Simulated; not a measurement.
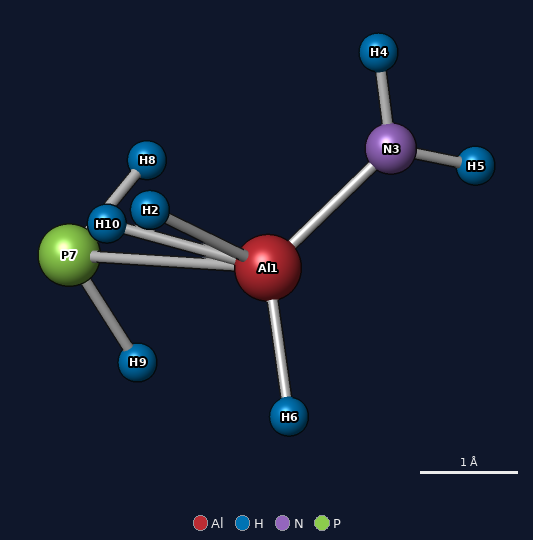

**Figure 1.** The structure as given in the input (ball-and-stick view, seen at a tilt; atoms are numbered from 1 in the order of the input). Sticks mark near contacts.

# Molecular dynamics of AlPNH7 (part 1 of 3)

System: AlPNH7.
Method: RKS r2SCAN-D4/6-31G*.

It belongs to a series of runs on one base structure; here: dynamics from the highest image of the converged band. Figures and captions count atoms from 1; the log counts them from 0 in places.

The input
```yaml
crystal:
  periodic: [false, false, false]
  atoms:
    - { symbol: Al, position_ang: [0.163779, 0.439105, -0.115891] }
    - { symbol: H, position_ang: [-0.19094, -0.370881, 1.368672] }
    - { symbol: "N", position_ang: [1.765965, -0.081737, -0.70427] }
    - { symbol: H, position_ang: [2.511808, -0.445328, -0.125077] }
    - { symbol: H, position_ang: [2.125512, 0.16224, -1.61861] }
    - { symbol: H, position_ang: [-1.150541, 0.588, -0.974856] }
    - { symbol: P, position_ang: [0.10332, 2.477366, 1.55812] }
    - { symbol: H, position_ang: [1.481016, 2.569868, 1.21297] }
    - { symbol: H, position_ang: [-0.37014, 3.089209, 0.363832] }
    - { symbol: H, position_ang: [-0.11978, 0.681557, 1.578311] }
basis:
  gaussian: { orbitals: "6-31G*" }
hamiltonian:
  xc: r2scan
  dispersion: d4
md:
  timestep: 0.5
  n_steps: 200
  ensemble: nve
  temperature: 100.0
  initial_velocities: maxwell_boltzmann
  seed: 6014
```

Launch command:
```bash
dft run input.yaml --threads 1 --pin off --max-ram 2048MiB --backend cpu --events-out ev --progress --plain --runs-dir out
```

The program's output
```
Engine: dft, aarch64-unknown-linux-gnu
Functional definition: r2SCAN
  parameter k0 = 0.174
  parameter k1 = 0.065
  parameter a1 = 4.9479
  exchange = r2scan_x(k0 = k0, k1 = k1, a1 = a1)
  correlation = r2scan_c
918 factors; their error is unknown
mean field evaluation 1: about -17477.7918 eV, gradient 6.0e1 eV
mean field evaluation 2: about -17447.9329 eV, gradient 1.1e2 eV
mean field evaluation 4: about -17484.8088 eV, gradient 8.4e0 eV
mean field evaluation 8: about -17485.0781 eV, gradient 1.2e-1 eV
mean field evaluation 16: about -17485.0477 eV, gradient 1.2e-4 eV
mean field -17485.04771087 eV, -642.5636515834 hartree, gradient 4.0e-5 eV, S^2 0.000000; 0 other end points of the search recorded, 0 dependent functions left out
the calculation of the forces begins
reference -17485.04772425 eV, -642.5636520753 hartree; 21, 21 occupied and 46, 46 virtual orbitals, 918 factors
md step     0: t =     0.00 fs  T =   100.0 K  F+E_penalty+E_count = -17485.09362652 eV  E_kin = 0.103408 eV  conserved = -17484.99021852 eV  (27 SCF iters)
these checks for a lower state are left out or cut short: starts, cluster_reference, orbital_swaps, neighbouring_geometries, increment
918 factors; their error is unknown
mean field -17485.04680318 eV, -642.5636182264 hartree, gradient 2.3e-5 eV, S^2 0.000000; 0 other end points of the search recorded, 0 dependent functions left out
the calculation of the forces begins
reference -17485.04681655 eV, -642.5636187180 hartree; 21, 21 occupied and 46, 46 virtual orbitals, 918 factors
md step     1: t =     0.50 fs  T =    99.1 K  F+E_penalty+E_count = -17485.09272304 eV  E_kin = 0.102512 eV  conserved = -17484.99021147 eV  (29 SCF iters)
[... from here on the SCF iterations and repeated set-up lines of each step are left out, up to the last step ...]
md step     2: t =     1.00 fs  T =    96.7 K  F+E_penalty+E_count = -17485.09015045 eV  E_kin = 0.099959 eV  conserved = -17484.99019156 eV  (29 SCF iters)
md step     3: t =     1.50 fs  T =    92.9 K  F+E_penalty+E_count = -17485.08622144 eV  E_kin = 0.096058 eV  conserved = -17484.99016300 eV  (29 SCF iters)
md step     4: t =     2.00 fs  T =    88.2 K  F+E_penalty+E_count = -17485.08138732 eV  E_kin = 0.091256 eV  conserved = -17484.99013132 eV  (29 SCF iters)
md step     5: t =     2.50 fs  T =    83.2 K  F+E_penalty+E_count = -17485.07615559 eV  E_kin = 0.086055 eV  conserved = -17484.99010079 eV  (29 SCF iters)
md step     6: t =     3.00 fs  T =    78.3 K  F+E_penalty+E_count = -17485.07101193 eV  E_kin = 0.080936 eV  conserved = -17484.99007581 eV  (29 SCF iters)
md step     7: t =     3.50 fs  T =    73.8 K  F+E_penalty+E_count = -17485.06635445 eV  E_kin = 0.076296 eV  conserved = -17484.99005873 eV  (29 SCF iters)
md step     8: t =     4.00 fs  T =    70.0 K  F+E_penalty+E_count = -17485.06245520 eV  E_kin = 0.072405 eV  conserved = -17484.99005044 eV  (29 SCF iters)
md step     9: t =     4.50 fs  T =    67.1 K  F+E_penalty+E_count = -17485.05944710 eV  E_kin = 0.069397 eV  conserved = -17484.99005039 eV  (29 SCF iters)
md step    10: t =     5.00 fs  T =    65.1 K  F+E_penalty+E_count = -17485.05733244 eV  E_kin = 0.067276 eV  conserved = -17484.99005648 eV  (30 SCF iters)
md step    11: t =     5.50 fs  T =    63.8 K  F+E_penalty+E_count = -17485.05600948 eV  E_kin = 0.065942 eV  conserved = -17484.99006743 eV  (30 SCF iters)
md step    12: t =     6.00 fs  T =    63.1 K  F+E_penalty+E_count = -17485.05530410 eV  E_kin = 0.065224 eV  conserved = -17484.99008039 eV  (30 SCF iters)
md step    13: t =     6.50 fs  T =    62.8 K  F+E_penalty+E_count = -17485.05501143 eV  E_kin = 0.064919 eV  conserved = -17484.99009268 eV  (30 SCF iters)
md step    14: t =     7.00 fs  T =    62.7 K  F+E_penalty+E_count = -17485.05493835 eV  E_kin = 0.064837 eV  conserved = -17484.99010183 eV  (30 SCF iters)
md step    15: t =     7.50 fs  T =    62.7 K  F+E_penalty+E_count = -17485.05494476 eV  E_kin = 0.064839 eV  conserved = -17484.99010529 eV  (29 SCF iters)
md step    16: t =     8.00 fs  T =    62.7 K  F+E_penalty+E_count = -17485.05497970 eV  E_kin = 0.064878 eV  conserved = -17484.99010179 eV  (30 SCF iters)
md step    17: t =     8.50 fs  T =    62.9 K  F+E_penalty+E_count = -17485.05510186 eV  E_kin = 0.065010 eV  conserved = -17484.99009177 eV  (30 SCF iters)
md step    18: t =     9.00 fs  T =    63.2 K  F+E_penalty+E_count = -17485.05547616 eV  E_kin = 0.065400 eV  conserved = -17484.99007655 eV  (28 SCF iters)
md step    19: t =     9.50 fs  T =    64.1 K  F+E_penalty+E_count = -17485.05634591 eV  E_kin = 0.066286 eV  conserved = -17484.99005982 eV  (30 SCF iters)
md step    20: t =    10.00 fs  T =    65.7 K  F+E_penalty+E_count = -17485.05797773 eV  E_kin = 0.067932 eV  conserved = -17484.99004576 eV  (31 SCF iters)
md step    21: t =    10.50 fs  T =    68.2 K  F+E_penalty+E_count = -17485.06059594 eV  E_kin = 0.070558 eV  conserved = -17484.99003825 eV  (30 SCF iters)
md step    22: t =    11.00 fs  T =    71.8 K  F+E_penalty+E_count = -17485.06432317 eV  E_kin = 0.074284 eV  conserved = -17484.99003930 eV  (29 SCF iters)
md step    23: t =    11.50 fs  T =    76.5 K  F+E_penalty+E_count = -17485.06914923 eV  E_kin = 0.079101 eV  conserved = -17484.99004836 eV  (29 SCF iters)
md step    24: t =    12.00 fs  T =    82.1 K  F+E_penalty+E_count = -17485.07494043 eV  E_kin = 0.084878 eV  conserved = -17484.99006211 eV  (29 SCF iters)
md step    25: t =    12.50 fs  T =    88.4 K  F+E_penalty+E_count = -17485.08149128 eV  E_kin = 0.091416 eV  conserved = -17484.99007567 eV  (29 SCF iters)
md step    26: t =    13.00 fs  T =    95.3 K  F+E_penalty+E_count = -17485.08860298 eV  E_kin = 0.098520 eV  conserved = -17484.99008346 eV  (29 SCF iters)
md step    27: t =    13.50 fs  T =   102.6 K  F+E_penalty+E_count = -17485.09616765 eV  E_kin = 0.106086 eV  conserved = -17484.99008132 eV  (29 SCF iters)
md step    28: t =    14.00 fs  T =   110.4 K  F+E_penalty+E_count = -17485.10423217 eV  E_kin = 0.114163 eV  conserved = -17484.99006874 eV  (29 SCF iters)
md step    29: t =    14.50 fs  T =   118.9 K  F+E_penalty+E_count = -17485.11301888 eV  E_kin = 0.122972 eV  conserved = -17484.99004719 eV  (29 SCF iters)
md step    30: t =    15.00 fs  T =   128.5 K  F+E_penalty+E_count = -17485.12290104 eV  E_kin = 0.132879 eV  conserved = -17484.99002188 eV  (29 SCF iters)
md step    31: t =    15.50 fs  T =   139.6 K  F+E_penalty+E_count = -17485.13432876 eV  E_kin = 0.144329 eV  conserved = -17484.98999961 eV  (29 SCF iters)
md step    32: t =    16.00 fs  T =   152.5 K  F+E_penalty+E_count = -17485.14772293 eV  E_kin = 0.157734 eV  conserved = -17484.98998928 eV  (29 SCF iters)
md step    33: t =    16.50 fs  T =   167.6 K  F+E_penalty+E_count = -17485.16334762 eV  E_kin = 0.173348 eV  conserved = -17484.98999941 eV  (28 SCF iters)
md step    34: t =    17.00 fs  T =   184.8 K  F+E_penalty+E_count = -17485.18118565 eV  E_kin = 0.191148 eV  conserved = -17484.99003770 eV  (28 SCF iters)
md step    35: t =    17.50 fs  T =   203.8 K  F+E_penalty+E_count = -17485.20083345 eV  E_kin = 0.210725 eV  conserved = -17484.99010830 eV  (28 SCF iters)
md step    36: t =    18.00 fs  T =   223.6 K  F+E_penalty+E_count = -17485.22144522 eV  E_kin = 0.231234 eV  conserved = -17484.99021091 eV  (28 SCF iters)
md step    37: t =    18.50 fs  T =   243.1 K  F+E_penalty+E_count = -17485.24175605 eV  E_kin = 0.251420 eV  conserved = -17484.99033615 eV  (27 SCF iters)
md step    38: t =    19.00 fs  T =   260.9 K  F+E_penalty+E_count = -17485.26023337 eV  E_kin = 0.269769 eV  conserved = -17484.99046405 eV  (28 SCF iters)
md step    39: t =    19.50 fs  T =   275.4 K  F+E_penalty+E_count = -17485.27538976 eV  E_kin = 0.284827 eV  conserved = -17484.99056275 eV  (27 SCF iters)
md step    40: t =    20.00 fs  T =   285.9 K  F+E_penalty+E_count = -17485.28626008 eV  E_kin = 0.295667 eV  conserved = -17484.99059281 eV  (28 SCF iters)
md step    41: t =    20.50 fs  T =   292.5 K  F+E_penalty+E_count = -17485.29296269 eV  E_kin = 0.302443 eV  conserved = -17484.99051976 eV  (28 SCF iters)
md step    42: t =    21.00 fs  T =   296.7 K  F+E_penalty+E_count = -17485.29714812 eV  E_kin = 0.306808 eV  conserved = -17484.99033985 eV  (28 SCF iters)
md step    43: t =    21.50 fs  T =   301.6 K  F+E_penalty+E_count = -17485.30201180 eV  E_kin = 0.311921 eV  conserved = -17484.99009093 eV  (28 SCF iters)
md step    44: t =    22.00 fs  T =   311.2 K  F+E_penalty+E_count = -17485.31165327 eV  E_kin = 0.321797 eV  conserved = -17484.98985676 eV  (28 SCF iters)
md step    45: t =    22.50 fs  T =   328.9 K  F+E_penalty+E_count = -17485.32980451 eV  E_kin = 0.340070 eV  conserved = -17484.98973434 eV  (28 SCF iters)
md step    46: t =    23.00 fs  T =   356.5 K  F+E_penalty+E_count = -17485.35838788 eV  E_kin = 0.368601 eV  conserved = -17484.98978651 eV  (28 SCF iters)
md step    47: t =    23.50 fs  T =   393.2 K  F+E_penalty+E_count = -17485.39659498 eV  E_kin = 0.406588 eV  conserved = -17484.99000678 eV  (28 SCF iters)
md step    48: t =    24.00 fs  T =   435.8 K  F+E_penalty+E_count = -17485.44099321 eV  E_kin = 0.450670 eV  conserved = -17484.99032304 eV  (28 SCF iters)
md step    49: t =    24.50 fs  T =   479.6 K  F+E_penalty+E_count = -17485.48660640 eV  E_kin = 0.495970 eV  conserved = -17484.99063670 eV  (28 SCF iters)
md step    50: t =    25.00 fs  T =   519.8 K  F+E_penalty+E_count = -17485.52840174 eV  E_kin = 0.537533 eV  conserved = -17484.99086830 eV  (28 SCF iters)
md step    51: t =    25.50 fs  T =   552.7 K  F+E_penalty+E_count = -17485.56252538 eV  E_kin = 0.571545 eV  conserved = -17484.99098003 eV  (28 SCF iters)
md step    52: t =    26.00 fs  T =   576.3 K  F+E_penalty+E_count = -17485.58692671 eV  E_kin = 0.595951 eV  conserved = -17484.99097532 eV  (28 SCF iters)
md step    53: t =    26.50 fs  T =   590.4 K  F+E_penalty+E_count = -17485.60136151 eV  E_kin = 0.610478 eV  conserved = -17484.99088379 eV  (28 SCF iters)
md step    54: t =    27.00 fs  T =   596.0 K  F+E_penalty+E_count = -17485.60700213 eV  E_kin = 0.616264 eV  conserved = -17484.99073773 eV  (28 SCF iters, 3 dispersion substeps)
md step    55: t =    27.50 fs  T =   595.1 K  F+E_penalty+E_count = -17485.60594156 eV  E_kin = 0.615373 eV  conserved = -17484.99056825 eV  (28 SCF iters, 3 dispersion substeps)
md step    56: t =    28.00 fs  T =   590.2 K  F+E_penalty+E_count = -17485.60072256 eV  E_kin = 0.610325 eV  conserved = -17484.99039792 eV  (28 SCF iters, 3 dispersion substeps)
md step    57: t =    28.50 fs  T =   583.8 K  F+E_penalty+E_count = -17485.59396930 eV  E_kin = 0.603727 eV  conserved = -17484.99024278 eV  (28 SCF iters, 3 dispersion substeps)
md step    58: t =    29.00 fs  T =   578.3 K  F+E_penalty+E_count = -17485.58811944 eV  E_kin = 0.598006 eV  conserved = -17484.99011311 eV  (28 SCF iters, 3 dispersion substeps)
md step    59: t =    29.50 fs  T =   575.6 K  F+E_penalty+E_count = -17485.58523975 eV  E_kin = 0.595223 eV  conserved = -17484.99001632 eV  (28 SCF iters, 3 dispersion substeps)
md step    60: t =    30.00 fs  T =   577.3 K  F+E_penalty+E_count = -17485.58689622 eV  E_kin = 0.596939 eV  conserved = -17484.98995746 eV  (28 SCF iters, 3 dispersion substeps)
md step    61: t =    30.50 fs  T =   584.2 K  F+E_penalty+E_count = -17485.59406284 eV  E_kin = 0.604123 eV  conserved = -17484.98993999 eV  (28 SCF iters, 3 dispersion substeps)
md step    62: t =    31.00 fs  T =   596.8 K  F+E_penalty+E_count = -17485.60705598 eV  E_kin = 0.617089 eV  conserved = -17484.98996703 eV  (28 SCF iters, 3 dispersion substeps)
md step    63: t =    31.50 fs  T =   614.5 K  F+E_penalty+E_count = -17485.62548690 eV  E_kin = 0.635446 eV  conserved = -17484.99004048 eV  (28 SCF iters, 3 dispersion substeps)
md step    64: t =    32.00 fs  T =   636.4 K  F+E_penalty+E_count = -17485.64823909 eV  E_kin = 0.658079 eV  conserved = -17484.99016006 eV  (27 SCF iters, 3 dispersion substeps)
md step    65: t =    32.50 fs  T =   660.6 K  F+E_penalty+E_count = -17485.67348516 eV  E_kin = 0.683164 eV  conserved = -17484.99032138 eV  (28 SCF iters, 3 dispersion substeps)
md step    66: t =    33.00 fs  T =   684.9 K  F+E_penalty+E_count = -17485.69877415 eV  E_kin = 0.708261 eV  conserved = -17484.99051286 eV  (28 SCF iters, 3 dispersion substeps)
md step    67: t =    33.50 fs  T =   706.5 K  F+E_penalty+E_count = -17485.72123730 eV  E_kin = 0.730526 eV  conserved = -17484.99071130 eV  (28 SCF iters, 3 dispersion substeps)
md step    68: t =    34.00 fs  T =   722.5 K  F+E_penalty+E_count = -17485.73796732 eV  E_kin = 0.747087 eV  conserved = -17484.99087994 eV  (28 SCF iters, 3 dispersion substeps)
md step    69: t =    34.50 fs  T =   730.7 K  F+E_penalty+E_count = -17485.74659381 eV  E_kin = 0.755621 eV  conserved = -17484.99097271 eV  (28 SCF iters, 3 dispersion substeps)
md step    70: t =    35.00 fs  T =   730.2 K  F+E_penalty+E_count = -17485.74599403 eV  E_kin = 0.755053 eV  conserved = -17484.99094112 eV  (28 SCF iters, 3 dispersion substeps)
md step    71: t =    35.50 fs  T =   721.6 K  F+E_penalty+E_count = -17485.73698533 eV  E_kin = 0.746226 eV  conserved = -17484.99075910 eV  (28 SCF iters, 3 dispersion substeps)
md step    72: t =    36.00 fs  T =   708.1 K  F+E_penalty+E_count = -17485.72266342 eV  E_kin = 0.732215 eV  conserved = -17484.99044807 eV  (27 SCF iters, 3 dispersion substeps)
md step    73: t =    36.50 fs  T =   694.3 K  F+E_penalty+E_count = -17485.70802447 eV  E_kin = 0.717939 eV  conserved = -17484.99008536 eV  (28 SCF iters, 3 dispersion substeps)
md step    74: t =    37.00 fs  T =   685.6 K  F+E_penalty+E_count = -17485.69873464 eV  E_kin = 0.708942 eV  conserved = -17484.98979269 eV  (28 SCF iters, 3 dispersion substeps)
md step    75: t =    37.50 fs  T =   686.2 K  F+E_penalty+E_count = -17485.69929592 eV  E_kin = 0.709613 eV  conserved = -17484.98968257 eV  (28 SCF iters, 3 dispersion substeps)
md step    76: t =    38.00 fs  T =   697.8 K  F+E_penalty+E_count = -17485.71137436 eV  E_kin = 0.721574 eV  conserved = -17484.98980012 eV  (28 SCF iters, 3 dispersion substeps)
md step    77: t =    38.50 fs  T =   718.6 K  F+E_penalty+E_count = -17485.73314200 eV  E_kin = 0.743045 eV  conserved = -17484.99009661 eV  (27 SCF iters, 3 dispersion substeps)
md step    78: t =    39.00 fs  T =   744.2 K  F+E_penalty+E_count = -17485.75999479 eV  E_kin = 0.769536 eV  conserved = -17484.99045924 eV  (28 SCF iters, 3 dispersion substeps)
md step    79: t =    39.50 fs  T =   769.3 K  F+E_penalty+E_count = -17485.78624185 eV  E_kin = 0.795474 eV  conserved = -17484.99076756 eV  (28 SCF iters, 3 dispersion substeps)
md step    80: t =    40.00 fs  T =   789.1 K  F+E_penalty+E_count = -17485.80692341 eV  E_kin = 0.815976 eV  conserved = -17484.99094699 eV  (26 SCF iters, 3 dispersion substeps)
md step    81: t =    40.50 fs  T =   800.7 K  F+E_penalty+E_count = -17485.81900753 eV  E_kin = 0.828031 eV  conserved = -17484.99097691 eV  (28 SCF iters, 3 dispersion substeps)
md step    82: t =    41.00 fs  T =   803.5 K  F+E_penalty+E_count = -17485.82175214 eV  E_kin = 0.830870 eV  conserved = -17484.99088251 eV  (28 SCF iters, 3 dispersion substeps)
md step    83: t =    41.50 fs  T =   798.5 K  F+E_penalty+E_count = -17485.81638116 eV  E_kin = 0.825672 eV  conserved = -17484.99070962 eV  (28 SCF iters, 3 dispersion substeps)
md step    84: t =    42.00 fs  T =   788.1 K  F+E_penalty+E_count = -17485.80541967 eV  E_kin = 0.814916 eV  conserved = -17484.99050333 eV  (28 SCF iters, 3 dispersion substeps)
md step    85: t =    42.50 fs  T =   775.3 K  F+E_penalty+E_count = -17485.79199880 eV  E_kin = 0.801700 eV  conserved = -17484.99029867 eV  (28 SCF iters, 3 dispersion substeps)
md step    86: t =    43.00 fs  T =   763.2 K  F+E_penalty+E_count = -17485.77928590 eV  E_kin = 0.789165 eV  conserved = -17484.99012056 eV  (28 SCF iters, 3 dispersion substeps)
md step    87: t =    43.50 fs  T =   754.4 K  F+E_penalty+E_count = -17485.77007744 eV  E_kin = 0.780094 eV  conserved = -17484.98998343 eV  (28 SCF iters, 3 dispersion substeps)
md step    88: t =    44.00 fs  T =   751.1 K  F+E_penalty+E_count = -17485.76655023 eV  E_kin = 0.776656 eV  conserved = -17484.98989384 eV  (28 SCF iters, 3 dispersion substeps)
md step    89: t =    44.50 fs  T =   754.6 K  F+E_penalty+E_count = -17485.77013312 eV  E_kin = 0.780278 eV  conserved = -17484.98985517 eV  (28 SCF iters, 3 dispersion substeps)
md step    90: t =    45.00 fs  T =   765.5 K  F+E_penalty+E_count = -17485.78144591 eV  E_kin = 0.791578 eV  conserved = -17484.98986815 eV  (28 SCF iters, 3 dispersion substeps)
```

A run of the r2SCAN-D4/6-31G* dynamics calculation behind this (10 atoms in its input) took 14 min on one thread of Arm Neoverse V1, with a peak memory of 0.12 GiB. The host was shared with other jobs. The program was a development build.
